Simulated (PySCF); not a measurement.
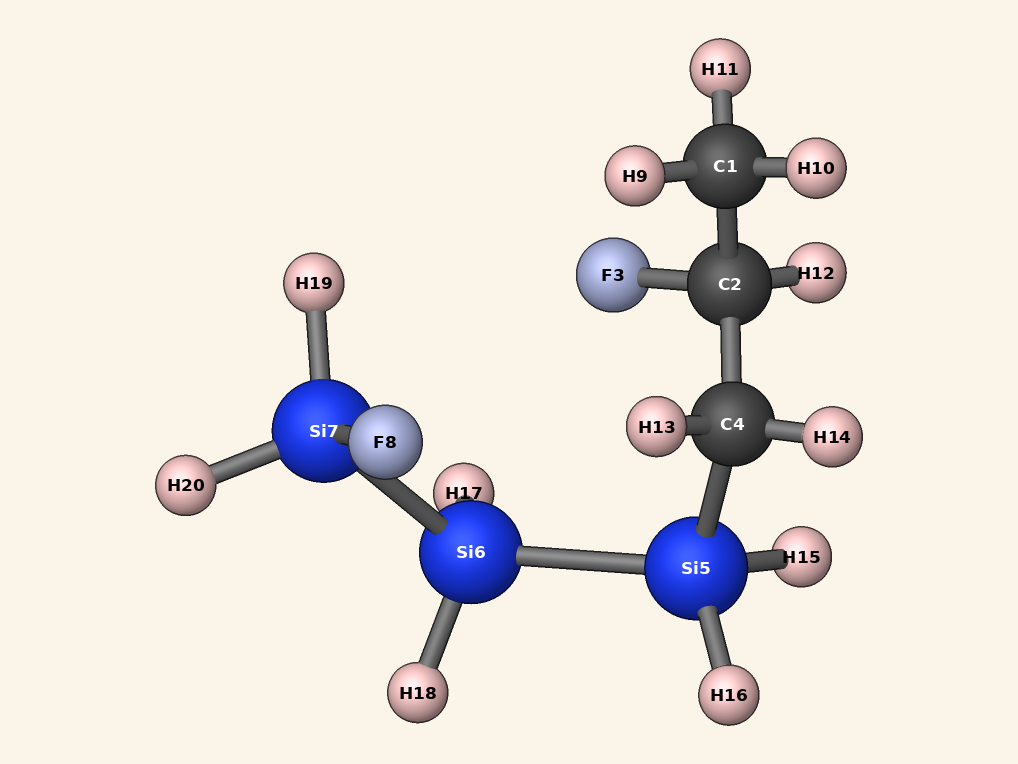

Computed geometry: GFN2-xTB optimisation. No frequency run is at hand to confirm it as a minimum. Properties computed with GIAO PBE0/pcSseg-1 NMR shielding, non-relativistic, gas phase (PySCF 2.14.0). Principal shieldings σ11 ≤ σ22 ≤ σ33, span Ω = σ33 − σ11, skew κ = 3(σiso − σ22)/Ω.

Question. Which C atom has the most anisotropic shielding?

Answer. C2, with a span of 95 ppm.

Give the shielding tensors of the C atoms.

```csv
atom,σ11,σ22,σ33,σiso,Ω,κ
C1,144.1,149.1,186.5,159.9,42.4,0.77
C2,50.4,77.3,145.9,91.2,95.4,0.44
C4,147.7,159.3,184.9,164.0,37.2,0.38
```

Shieldings and span in ppm.

The geometry is semi-empirical. Around Si such bond lengths and angles can be off by a tenth of an ångström or more and by several degrees, and values that hang on the shape move with them.

Time and hardware: the PBE0/pcSseg-1 NMR shielding run behind this (20 atoms in its input) needed 69 s of wall time on one thread of Arm Neoverse N1, with a peak memory of 0.96 GiB. The host was shared with other jobs.
